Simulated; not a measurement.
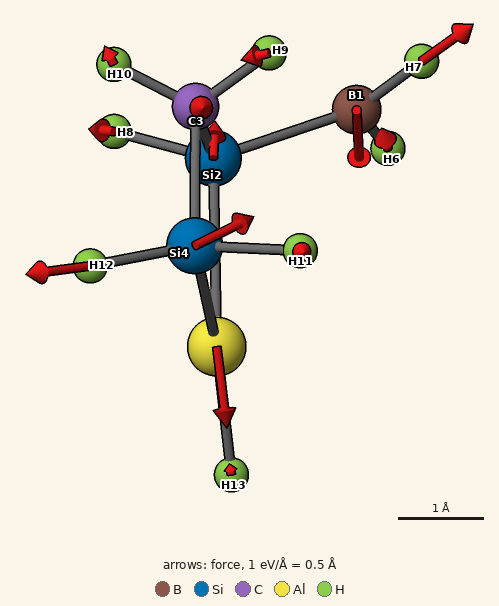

Starting geometry of CH$_{8}$AlBSi$_{2}$ (coarse preliminary run) with the computed forces as red arrows. Style: ball-and-stick. Shown from a free direction.

The start comes from a force field.

Method: RKS PBE-D4/def2-SVP. (force threshold 0.03 eV/Å; at most 200 steps)

Is this structure relaxed? If not, where do the atoms go?

Answer. It isn't relaxed: the largest force vector, on the B atom, is 2.92 eV/Å. The final displacements have little in common with the starting forces (cosine between the two patterns 0.00). An H atom moves most after the best rigid fit: 1.69 Å. Largest moves by element: H 1.69 Å, Al 0.96 Å, B 0.86 Å, Si 0.73 Å, C 0.34 Å. Near-neighbour distances that change, for instance: Al–H 4.215 → 1.955 Å, Al–B 3.540 → 2.146 Å, Al–Si 2.344 → 2.823 Å, B–H 1.148 → 1.272 Å. Bond angles that change, for instance: B–Si–Al 112.4° → 49.5°, Si–Al–H 140.0° → 155.2°, Al–Si–H 111.1° → 125.0°. Among other motions, torsion angles change about C–Si by about 30°. After 25 accepted moves (27 points after the start) the energy has fallen by 153.0 kJ/mol. Largest force component: 2.1 eV/Å at the start, 0.015 eV/Å at the end. The line search rejected the trial steps at points 15, 17 of the run, counted from 0. Cost: 51 s on 4 threads of Arm Neoverse V1, with other jobs on the host.
